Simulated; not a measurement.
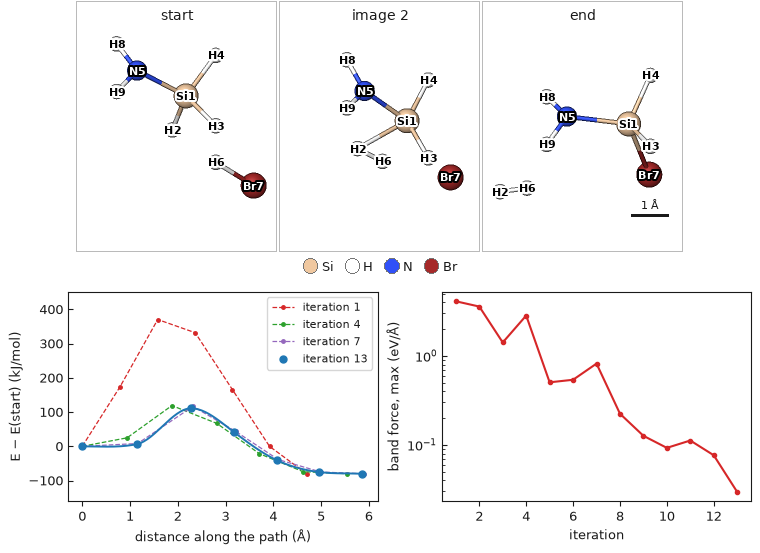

A search for the minimum-energy path of SiNH6Br by the nudged elastic band. Images are numbered from 0 (start) to 6 (end). The plot follows the band through its iterations. Style: ball-and-stick. Shown from a free direction.

These are results of RKS PBE0-D4/def2-SVP, not measurements. Run with 5 movable images; climbing image.

How did the profile develop, and is the result final?

Answer. The run is converged, with reservations. The band converged in 13 iterations. The largest component of the band force went from 4.1 to 0.03 eV/Å. The climbing image converged on the top of the path. The largest force component is 0.31 eV/Å at the start and 0.39 eV/Å at the end; unless such forces sit on atoms held in place, that end is no minimum, and the barrier measured from it can be far off. The first iteration put the highest image at 370.2 kJ/mol. The energy climbs by 111.0 kJ/mol to image 2 and then falls by 190.9 kJ/mol, so the end point sits at −79.9 kJ/mol.

Cost: 4.2 min on 4 threads of Intel Xeon @ 2.50GHz, on a shared host.
